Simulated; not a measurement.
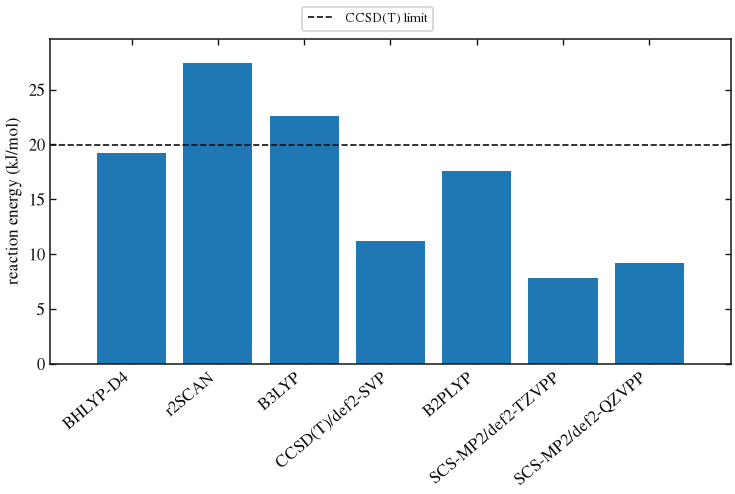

Electronic reaction energy of AlGeSiH₆F (F[SiH]([AlH2])[GeH3]) + CH₅N (CN) → CH₇GeN (C[NH][GeH3]) + AlSiH₄F (F[SiH2][AlH2]) (SMILES in brackets) at several levels (functionals in def2-TZVPP unless a basis is named), isolated molecules at PBE0-D4 triple-zeta geometries, minima by their frequencies, no zero-point or thermal terms. The line is frozen-core CCSD(T) at the basis limit (MP2 extrapolated from triple and quadruple zeta, plus CCSD(T) less MP2 in a smaller set). B2PLYP holds a correlation term that converges slowly with the basis, so part of the distance to the limit is basis error. No dispersion term is added to r2SCAN, B3LYP and B2PLYP. The distance of CCSD(T)/def2-SVP, SCS-MP2/def2-TZVPP and SCS-MP2/def2-QZVPP to the limit includes basis error.

What range do the values span, the line included?

Answer. From 7.8 kJ/mol (SCS-MP2/def2-TZVPP) to 27.4 kJ/mol (r2SCAN).

Which level comes closest to the line (CCSD(T) limit), and which misses most?

Answer. Closest BHLYP-D4 (19.2 kJ/mol), against 20.0 kJ/mol; farthest SCS-MP2/def2-TZVPP (7.8 kJ/mol).

Note: no scalar relativity up to krypton; outer-core shells are correlated without core-valence functions, which makes the correlated values less sure.
